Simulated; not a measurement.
# Molecular dynamics, with input and output: GeHCl$_{2}$F (part 3 of 6)

Continued. System: GeHCl$_{2}$F. Method: RKS B3LYP-D4/def2-SVP. It belongs to a series of runs on one base structure; here: dynamics from the start.

Geometry of the input (Å):
```
Ge -0.0049  -0.0091  -0.0573
F  0.0160  0.0270  1.6740
Cl 2.0381  0.0238  -0.7081
Cl -0.9977  1.7766  -0.7086
H  -0.7336  -1.2716  -0.5148
```

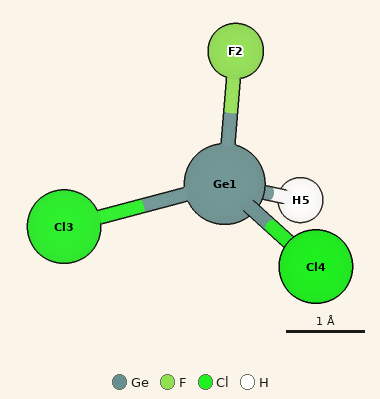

The geometry at step 248 of the log (ball-and-stick view, seen at a tilt; atoms are numbered from 1 in the order of the input).

What the program printed, continued:
```
md step   208: t =   104.00 fs  T =  1599.5 K  F+E_penalty+E_count = -84284.51407963 eV  E_kin = 0.620272 eV  conserved = -84284.50920386 eV  (29 SCF iters, 3 dispersion substeps)
md step   209: t =   104.50 fs  T =  1596.3 K  F+E_penalty+E_count = -84284.52408898 eV  E_kin = 0.619022 eV  conserved = -84284.50922533 eV  (30 SCF iters, 3 dispersion substeps)
md step   210: t =   105.00 fs  T =  1597.9 K  F+E_penalty+E_count = -84284.53689631 eV  E_kin = 0.619638 eV  conserved = -84284.50925648 eV  (30 SCF iters, 3 dispersion substeps)
md step   211: t =   105.50 fs  T =  1602.9 K  F+E_penalty+E_count = -84284.55201632 eV  E_kin = 0.621565 eV  conserved = -84284.50929742 eV  (30 SCF iters, 3 dispersion substeps)
md step   212: t =   106.00 fs  T =  1609.5 K  F+E_penalty+E_count = -84284.56882415 eV  E_kin = 0.624113 eV  conserved = -84284.50934707 eV  (30 SCF iters, 3 dispersion substeps)
md step   213: t =   106.50 fs  T =  1615.6 K  F+E_penalty+E_count = -84284.58657088 eV  E_kin = 0.626483 eV  conserved = -84284.50940486 eV  (30 SCF iters, 3 dispersion substeps)
md step   214: t =   107.00 fs  T =  1618.9 K  F+E_penalty+E_count = -84284.60440230 eV  E_kin = 0.627793 eV  conserved = -84284.50947003 eV  (30 SCF iters, 3 dispersion substeps)
md step   215: t =   107.50 fs  T =  1617.2 K  F+E_penalty+E_count = -84284.62137947 eV  E_kin = 0.627119 eV  conserved = -84284.50953528 eV  (30 SCF iters, 3 dispersion substeps)
md step   216: t =   108.00 fs  T =  1608.0 K  F+E_penalty+E_count = -84284.63653549 eV  E_kin = 0.623538 eV  conserved = -84284.50960692 eV  (30 SCF iters, 3 dispersion substeps)
md step   217: t =   108.50 fs  T =  1589.0 K  F+E_penalty+E_count = -84284.64889898 eV  E_kin = 0.616193 eV  conserved = -84284.50967846 eV  (30 SCF iters, 3 dispersion substeps)
md step   218: t =   109.00 fs  T =  1558.5 K  F+E_penalty+E_count = -84284.65757108 eV  E_kin = 0.604358 eV  conserved = -84284.50974392 eV  (30 SCF iters, 3 dispersion substeps)
md step   219: t =   109.50 fs  T =  1515.1 K  F+E_penalty+E_count = -84284.66180072 eV  E_kin = 0.587519 eV  conserved = -84284.50979761 eV  (31 SCF iters, 3 dispersion substeps)
md step   220: t =   110.00 fs  T =  1458.2 K  F+E_penalty+E_count = -84284.66106850 eV  E_kin = 0.565447 eV  conserved = -84284.50983399 eV  (31 SCF iters, 3 dispersion substeps)
md step   221: t =   110.50 fs  T =  1388.1 K  F+E_penalty+E_count = -84284.65516906 eV  E_kin = 0.538275 eV  conserved = -84284.50984723 eV  (31 SCF iters, 3 dispersion substeps)
md step   222: t =   111.00 fs  T =  1306.3 K  F+E_penalty+E_count = -84284.64428258 eV  E_kin = 0.506539 eV  conserved = -84284.50983344 eV  (31 SCF iters, 3 dispersion substeps)
md step   223: t =   111.50 fs  T =  1215.1 K  F+E_penalty+E_count = -84284.62901514 eV  E_kin = 0.471192 eV  conserved = -84284.50979116 eV  (31 SCF iters, 3 dispersion substeps)
md step   224: t =   112.00 fs  T =  1118.1 K  F+E_penalty+E_count = -84284.61039457 eV  E_kin = 0.433570 eV  conserved = -84284.50972242 eV  (27 SCF iters, 3 dispersion substeps)
md step   225: t =   112.50 fs  T =  1019.4 K  F+E_penalty+E_count = -84284.58980965 eV  E_kin = 0.395292 eV  conserved = -84284.50963377 eV  (30 SCF iters, 3 dispersion substeps)
md step   226: t =   113.00 fs  T =   923.5 K  F+E_penalty+E_count = -84284.56888863 eV  E_kin = 0.358124 eV  conserved = -84284.50953590 eV  (31 SCF iters, 3 dispersion substeps)
md step   227: t =   113.50 fs  T =   835.0 K  F+E_penalty+E_count = -84284.54932484 eV  E_kin = 0.323789 eV  conserved = -84284.50944074 eV  (31 SCF iters, 3 dispersion substeps)
md step   228: t =   114.00 fs  T =   757.6 K  F+E_penalty+E_count = -84284.53267884 eV  E_kin = 0.293775 eV  conserved = -84284.50936188 eV  (23 SCF iters, 3 dispersion substeps)
md step   229: t =   114.50 fs  T =   69
md step   244: t =   122.00 fs  T =   552.0 K  F+E_penalty+E_count = -84284.58602137 eV  E_kin = 0.214044 eV  conserved = -84284.50966425 eV  (28 SCF iters, 3 dispersion substeps)
md step   245: t =   122.50 fs  T =   537.8 K  F+E_penalty+E_count = -84284.58539233 eV  E_kin = 0.208544 eV  conserved = -84284.50963274 eV  (25 SCF iters, 3 dispersion substeps)
md step   246: t =   123.00 fs  T =   525.5 K  F+E_penalty+E_count = -84284.58507441 eV  E_kin = 0.203765 eV  conserved = -84284.50960306 eV  (25 SCF iters, 3 dispersion substeps)
md step   247: t =   123.50 fs  T =   516.2 K  F+E_penalty+E_count = -84284.58555798 eV  E_kin = 0.200157 eV  conserved = -84284.50957686 eV  (25 SCF iters, 3 dispersion substeps)
md step   248: t =   124.00 fs  T =   510.9 K  F+E_penalty+E_count = -84284.58727399 eV  E_kin = 0.198104 eV  conserved = -84284.50955660 eV  (25 SCF iters, 3 dispersion substeps)
md step   249: t =   124.50 fs  T =   510.4 K  F+E_penalty+E_count = -84284.59057340 eV  E_kin = 0.197913 eV  conserved = -84284.50954009 eV  (25 SCF iters, 3 dispersion substeps)
these checks for a lower state are left out or cut short: starts, cluster_reference, orbital_swaps, neighbouring_geometries, increment
866 factors; integrals over basis functions are off by at most 3.9e-4 eV
mean field evaluation 1728: about -84284.3696 eV, gradient 3.0e-4 eV
mean field -84284.36958559 eV, -3097.3934522727 hartree, gradient 1.6e-5 eV, S^2 0.000000; 0 other end points of the search recorded, 0 dependent functions left out
the calculation of the forces begins
reference -84284.36979631 eV, -3097.3934600168 hartree; 38, 38 occupied and 49, 49 virtual orbitals, 866 factors
866 factors; integrals over basis functions are off by at most 3.9e-4 eV
mean field -84284.36958559 eV, -3097.3934522727 hartree, gradient 1.6e-5 eV, S^2 0.000000; 1 other end points of the search recorded, 0 dependent functions left out
the calculation of the forces begins
reference -84284.36979631 eV, -3097.3934600168 hartree; 38, 38 occupied and 49, 49 virtual orbitals, 866 factors
md step   250: t =   125.00 fs  T =   515.3 K  F+E_penalty+E_count = -84284.59572567 eV  E_kin = 0.199807 eV  conserved = -84284.50952915 eV  (28 SCF iters, 3 dispersion substeps)
```

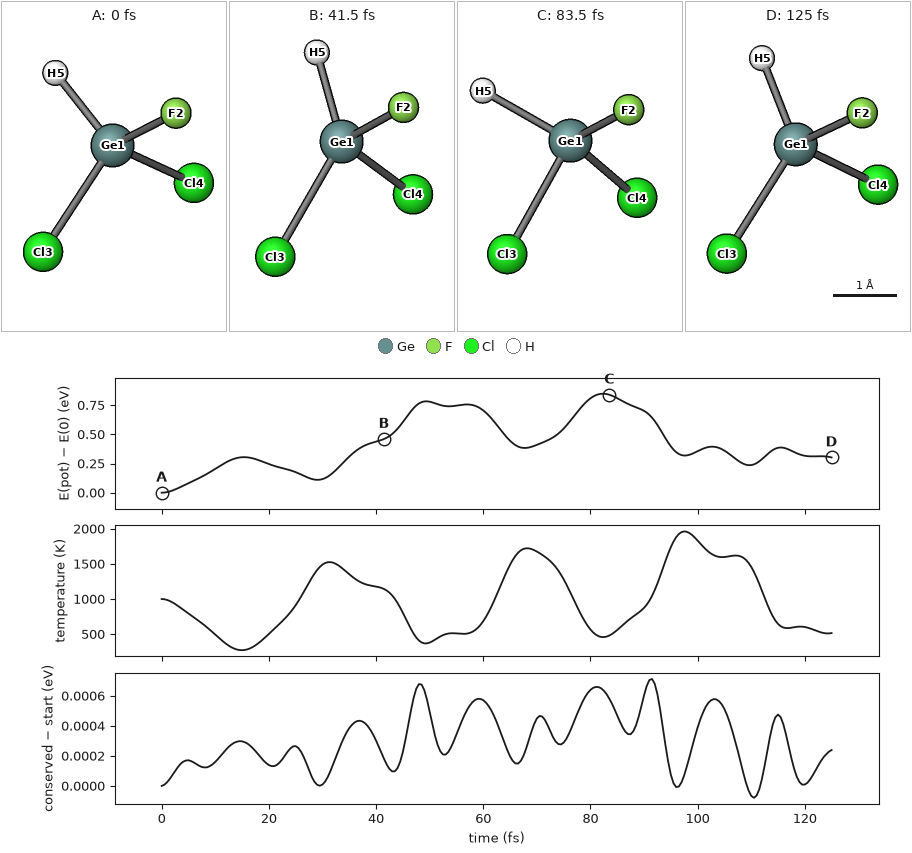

Frames of the molecular dynamics (ball-and-stick, seen at a tilt) above the curves, on which the letters mark them. The trajectory kept here has 251 frames over 125 fs. The temperature starts at 1000 K, ranges from 272 to 1962 K and averages 1159 K over the second half. The potential energy ends 0.302 eV above its first value. The conserved quantity stays within 0.00079 eV. After an unweighted best fit of the last frame on the first, the root-mean-square displacement is 0.17 Å, and H5 has moved furthest (0.27 Å).

```
Total energy: -84284.59593639 eV, -3097.4017705114 hartree
Atom 0 at    -0.008238    -0.034439    -0.059456 Å, force    -1.237452     0.194599     0.724831 eV/Å
Atom 1 at     0.015760     0.036756     1.712587 Å, force     0.174469    -0.142543    -1.069069 eV/Å
Atom 2 at     2.061064     0.051900    -0.720873 Å, force    -0.650076    -0.347099     0.136292 eV/Å
Atom 3 at    -0.988421     1.784835    -0.716887 Å, force     0.273019     0.007601     0.051660 eV/Å
Atom 4 at    -1.178633    -1.088949    -0.432242 Å, force     1.440040     0.287443     0.156286 eV/Å
Dipole moment:    -0.054742    -0.351491    -0.280695 e Å
```

Trajectory as extended XYZ (Å, eV, eV/Å), 131 of the 251 frames kept, from step=0 to step=250:
```
5
Properties=species:S:1:pos:R:3:forces:R:3 step=0 time_fs=0.0 energy=-84284.89755 temperature=1000.0
Ge   -0.0049   -0.0091   -0.0573    0.0013   0.0015  -0.0111
F     0.0160    0.0270    1.6740    0.0003   0.0017   0.0074
Cl    2.0381    0.0238   -0.7081    0.0013   0.0001   0.0015
Cl   -0.9977    1.7766   -0.7086   -0.0004   0.0002   0.0022
H    -0.7336   -1.2716   -0.5148   -0.0025  -0.0034  -0.0001
5
Properties=species:S:1:pos:R:3:forces:R:3 step=2 time_fs=1.0 energy=-84284.89256 temperature=987.2
Ge   -0.0059   -0.0092   -0.0547    0.1609   0.1834  -0.1030
F     0.0175    0.0239    1.6714   -0.0243   0.0107   0.1602
Cl    2.0324    0.0259   -0.7089    0.0993   0.0270  -0.0108
Cl   -0.9933    1.7767   -0.7113   -0.0298  -0.0139   0.0141
H    -0.6882   -1.2755   -0.5221   -0.2061  -0.2072  -0.0605
5
Properties=species:S:1:pos:R:3:forces:R:3 step=4 time_fs=2.0 energy=-84284.87913 temperature=952.8
Ge   -0.0068   -0.0094   -0.0522    0.2927   0.3439  -0.2007
F     0.0189    0.0208    1.6688   -0.0486   0.0190   0.3146
Cl    2.0267    0.0280   -0.7098    0.2013   0.0560  -0.0240
Cl   -0.9890    1.7768   -0.7139   -0.0594  -0.0273   0.0256
H    -0.6438   -1.2803   -0.5298   -0.3860  -0.3916  -0.1154
5
Properties=species:S:1:pos:R:3:forces:R:3 step=6 time_fs=3.0 energy=-84284.86001 temperature=903.9
Ge   -0.0077   -0.0094   -0.0496    0.3849   0.4542  -0.3125
F     0.0204    0.0177    1.6664   -0.0724   0.0264   0.4675
Cl    2.0210    0.0301   -0.7107    0.3065   0.0863  -0.0380
Cl   -0.9847    1.7769   -0.7165   -0.0893  -0.0394   0.0365
H    -0.6012   -1.2869   -0.5380   -0.5297  -0.5276  -0.1534
5
Properties=species:S:1:pos:R:3:forces:R:3 step=8 time_fs=4.0 energy=-84284.83829 temperature=848.7
Ge   -0.0086   -0.0094   -0.0471    0.4315   0.4898  -0.4451
F     0.0218    0.0146    1.6642   -0.0954   0.0330   0.6154
Cl    2.0154    0.0322   -0.7116    0.4136   0.1174  -0.0528
Cl   -0.9805    1.7770   -0.7191   -0.1192  -0.0497   0.0466
H    -0.5611   -1.2961   -0.5470   -0.6304  -0.5905  -0.1641
5
Properties=species:S:1:pos:R:3:forces:R:3 step=10 time_fs=5.0 energy=-84284.81620 temperature=793.0
Ge   -0.0093   -0.0094   -0.0446    0.4343   0.4382  -0.6010
F     0.0232    0.0115    1.6623   -0.1171   0.0385   0.7547
Cl    2.0100    0.0344   -0.7124    0.5210   0.1484  -0.0680
Cl   -0.9762    1.7770   -0.7217   -0.1491  -0.0577   0.0558
H    -0.5240   -1.3081   -0.5567   -0.6891  -0.5675  -0.1415
5
Properties=species:S:1:pos:R:3:forces:R:3 step=12 time_fs=6.0 energy=-84284.79435 temperature=738.7
Ge   -0.0101   -0.0093   -0.0423    0.4021   0.3022  -0.7766
F     0.0245    0.0084    1.6608   -0.1373   0.0431   0.8815
Cl    2.0047    0.0366   -0.7134    0.6269   0.1787  -0.0836
Cl   -0.9720    1.7771   -0.7242   -0.1787  -0.0632   0.0641
H    -0.4902   -1.3228   -0.5671   -0.7129  -0.4608  -0.0854
5
Properties=species:S:1:pos:R:3:forces:R:3 step=13 time_fs=6.5 energy=-84284.78331 temperature=711.5
Ge   -0.0104   -0.0092   -0.0411    0.3767   0.2077  -0.8690
F     0.0251    0.0069    1.6602   -0.1468   0.0451   0.9390
Cl    2.0021    0.0377   -0.7138    0.6787   0.1932  -0.0913
Cl   -0.9700    1.7771   -0.7255   -0.1933  -0.0649   0.0679
H    -0.4745   -1.3310   -0.5725   -0.7153  -0.3810  -0.0466
5
Properties=species:S:1:pos:R:3:forces:R:3 step=15 time_fs=7.5 energy=-84284.76020 temperature=655.1
Ge   -0.0111   -0.0091   -0.0389    0.3155  -0.0190  -1.0549
F     0.0263    0.0038    1.6594   -0.1644   0.0485   1.0401
Cl    1.9970    0.0400   -0.7148    0.7791   0.2208  -0.1067
Cl   -0.9658    1.7771   -0.7281   -0.2220  -0.0664   0.0747
H    -0.4457   -1.3487   -0.5834   -0.7082  -0.1838   0.0468
5
Properties=species:S:1:pos:R:3:forces:R:3 step=17 time_fs=8.5 energy=-84284.73487 temperature=593.9
Ge   -0.0117   -0.0089   -0.0368    0.2498  -0.2717  -1.2301
F     0.0274    0.0008    1.6592   -0.1800   0.0514   1.1195
Cl    1.9921    0.0424   -0.7158    0.8740   0.2457  -0.1217
Cl   -0.9617    1.7771   -0.7306   -0.2496  -0.0656   0.0809
H    -0.4202   -1.3673   -0.5941   -0.6942   0.0402   0.1514
5
Properties=species:S:1:pos:R:3:forces:R:3 step=19 time_fs=9.5 energy=-84284.70721 temperature=527.6
Ge   -0.0123   -0.0088   -0.0349    0.1879  -0.5234  -1.3808
F     0.0285   -0.0022    1.6595   -0.1938   0.0540   1.1743
Cl    1.9875    0.0448   -0.7168    0.9623   0.2675  -0.1360
Cl   -0.9577    1.7771   -0.7331   -0.2760  -0.0629   0.0864
H    -0.3980   -1.3859   -0.6041   -0.6804   0.2648   0.2560
5
Properties=species:S:1:pos:R:3:forces:R:3 step=21 time_fs=10.5 energy=-84284.67835 temperature=458.9
Ge   -0.0129   -0.0087   -0.0331    0.1346  -0.7527  -1.4960
F     0.0294   -0.0052    1.6604   -0.2057   0.0566   1.2021
Cl    1.9831    0.0473   -0.7178    1.0430   0.2859  -0.1493
Cl   -0.9537    1.7770   -0.7356   -0.3008  -0.0587   0.0917
H    -0.3789   -1.4032   -0.6130   -0.6711   0.4690   0.3515
5
Properties=species:S:1:pos:R:3:forces:R:3 step=23 time_fs=11.5 energy=-84284.65040 temperature=393.1
Ge   -0.0134   -0.0088   -0.0315    0.0918  -0.9450  -1.5681
F     0.0303   -0.0082    1.6619   -0.2160   0.0595   1.2015
Cl    1.9789    0.0500   -0.7189    1.1157   0.3005  -0.1616
Cl   -0.9498    1.7770   -0.7382   -0.3238  -0.0538   0.0969
H    -0.3629   -1.4184   -0.6202   -0.6677   0.6388   0.4313
5
Properties=species:S:1:pos:R:3:forces:R:3 step=25 time_fs=12.5 energy=-84284.62591 temperature=336.6
Ge   -0.0140   -0.0089   -0.0302    0.0597  -1.0917  -1.5931
F     0.0310   -0.0112    1.6640   -0.2248   0.0628   1.1720
Cl    1.9750    0.0527   -0.7201    1.1798   0.3112  -0.1726
Cl   -0.9459    1.7769   -0.7407   -0.3449  -0.0485   0.1021
H    -0.3500   -1.4307   -0.6254   -0.6699   0.7661   0.4916
5
Properties=species:S:1:pos:R:3:forces:R:3 step=27 time_fs=13.5 energy=-84284.60721 temperature=295.4
Ge   -0.0145   -0.0093   -0.0290    0.0378  -1.1882  -1.5698
F     0.0316   -0.0142    1.6667   -0.2321   0.0668   1.1141
Cl    1.9714    0.0555   -0.7213    1.2351   0.3180  -0.1823
Cl   -0.9421    1.7768   -0.7432   -0.3640  -0.0435   0.1077
H    -0.3402   -1.4395   -0.6283   -0.6768   0.8469   0.5303
5
Properties=species:S:1:pos:R:3:forces:R:3 step=29 time_fs=14.5 energy=-84284.59601 temperature=274.0
Ge   -0.0150   -0.0097   -0.0280    0.0256  -1.2323  -1.4989
F     0.0322   -0.0172    1.6701   -0.2381   0.0716   1.0292
Cl    1.9681    0.0584   -0.7226    1.2811   0.3206  -0.1903
Cl   -0.9383    1.7767   -0.7457   -0.3809  -0.0391   0.1137
H    -0.3335   -1.4442   -0.6287   -0.6877   0.8792   0.5463
5
Properties=species:S:1:pos:R:3:forces:R:3 step=31 time_fs=15.5 energy=-84284.59306 temperature=274.9
Ge   -0.0156   -0.0104   -0.0272    0.0227  -1.2228  -1.3826
F     0.0326   -0.0201    1.6740   -0.2428   0.0773   0.9197
Cl    1.9651    0.0615   -0.7240    1.3174   0.3189  -0.1966
Cl   -0.9346    1.7766   -0.7482   -0.3956  -0.0355   0.1202
H    -0.3301   -1.4449   -0.6264   -0.7017   0.8622   0.5393
5
Properties=species:S:1:pos:R:3:forces:R:3 step=33 time_fs=16.5 energy=-84284.59806 temperature=298.0
Ge   -0.0161   -0.0112   -0.0266    0.0293  -1.1587  -1.2238
F     0.0329   -0.0231    1.6785   -0.2460   0.0839   0.7887
Cl    1.9624    0.0647   -0.7254    1.3436   0.3127  -0.2010
Cl   -0.9310    1.7765   -0.7507   -0.4081  -0.0328   0.1274
H    -0.3300   -1.4413   -0.6215   -0.7188   0.7949   0.5088
5
Properties=species:S:1:pos:R:3:forces:R:3 step=35 time_fs=17.5 energy=-84284.60965 temperature=341.0
Ge   -0.0167   -0.0122   -0.0261    0.0460  -1.0390  -1.0264
F     0.0331   -0.0262    1.6835   -0.2477   0.0914   0.6396
Cl    1.9600    0.0681   -0.7269    1.3590   0.3017  -0.2033
Cl   -0.9273    1.7764   -0.7532   -0.4184  -0.0310   0.1351
H    -0.3333   -1.4339   -0.6141   -0.7390   0.6769   0.4551
5
Properties=species:S:1:pos:R:3:forces:R:3 step=37 time_fs=18.5 energy=-84284.62561 temperature=399.1
Ge   -0.0173   -0.0134   -0.0258    0.0739  -0.8647  -0.7952
F     0.0331   -0.0292    1.6888   -0.2476   0.0999   0.4763
Cl    1.9580    0.0716   -0.7285    1.3630   0.2857  -0.2033
Cl   -0.9237    1.7763   -0.7557   -0.4264  -0.0299   0.1434
H    -0.3403   -1.4230   -0.6043   -0.7628   0.5091   0.3788
5
Properties=species:S:1:pos:R:3:forces:R:3 step=38 time_fs=19.0 energy=-84284.63441 temperature=432.2
Ge   -0.0176   -0.0140   -0.0256    0.0922  -0.7582  -0.6688
F     0.0331   -0.0307    1.6917   -0.2469   0.1045   0.3907
Cl    1.9571    0.0735   -0.7294    1.3605   0.2756  -0.2023
Cl   -0.9220    1.7762   -0.7570   -0.4296  -0.0296   0.1477
H    -0.3453   -1.4165   -0.5986   -0.7762   0.4077   0.3328
5
Properties=species:S:1:pos:R:3:forces:R:3 step=40 time_fs=20.0 energy=-84284.65198 temperature=502.5
Ge   -0.0181   -0.0154   -0.0254    0.1378  -0.5117  -0.3998
F     0.0329   -0.0338    1.6976   -0.2437   0.1142   0.2139
Cl    1.9555    0.0772   -0.7311    1.3461   0.2513  -0.1985
Cl   -0.9184    1.7760   -0.7596   -0.4344  -0.0289   0.1566
H    -0.3582   -1.4019   -0.5858   -0.8059   0.1750   0.2277
5
Properties=species:S:1:pos:R:3:forces:R:3 step=42 time_fs=21.0 energy=-84284.66783 temperature=574.9
Ge   -0.0187   -0.0168   -0.0253    0.1943  -0.2335  -0.1180
F     0.0327   -0.0369    1.7038   -0.2380   0.1246   0.0331
Cl    1.9542    0.0812   -0.7330    1.3189   0.2212  -0.1919
Cl   -0.9149    1.7758   -0.7622   -0.4371  -0.0277   0.1657
H    -0.3754   -1.3860   -0.5716   -0.8380  -0.0846   0.1111
5
Properties=species:S:1:pos:R:3:forces:R:3 step=44 time_fs=22.0 energy=-84284.68117 temperature=647.6
Ge   -0.0193   -0.0184   -0.0251    0.2575   0.0517   0.1622
F     0.0323   -0.0400    1.7103   -0.2297   0.1355  -0.1480
Cl    1.9533    0.0853   -0.7349    1.2788   0.1852  -0.1824
Cl   -0.9114    1.7757   -0.7649   -0.4379  -0.0257   0.1748
H    -0.3973   -1.3701   -0.5564   -0.8687  -0.3467  -0.0066
```

The B3LYP-D4/def2-SVP dynamics run behind this (5 atoms in its input) needed 8.7 min (wall time) on 2 threads of Arm Neoverse V1, with a peak memory of 0.19 GiB. Launch command: `dft run input.yaml --threads 2 --pin off --max-ram 3072MiB --backend cpu --events-out ev --progress --plain --runs-dir out`. The host was shared with other jobs. The program was a development build.
